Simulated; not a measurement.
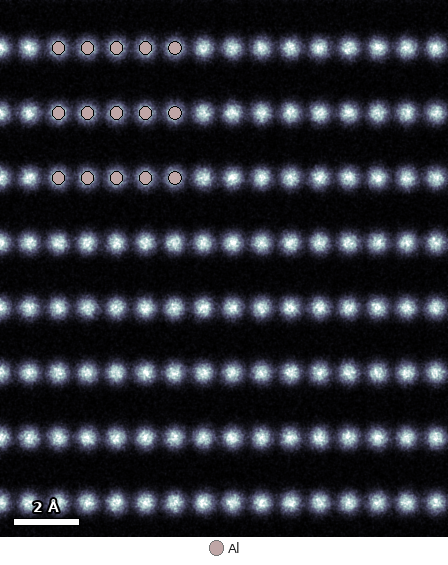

Z-contrast image of Al (Fm-3m, No. 225) along [210]. The image is simulated as a sum over atoms of Z^1.8, blurred by a 0.50 Å probe (no channelling). Shot noise was added. Structure used: a calculation's starting geometry.

Coloured dots in one corner mark the columns of the model.

Interpret the image.

Answer. The columns repeat on a rectangular net of 0.91 × 2.03 Å (plane group p2mm). All columns are alike (Al). The shortest distance between visible columns is 0.91 Å in projection. Along the beam the structure repeats every 9.08 Å (by the cell; the image doesn't show it).

Time and hardware: the run behind this took 3.3 s on one thread (processor not recorded). The program was a development build.
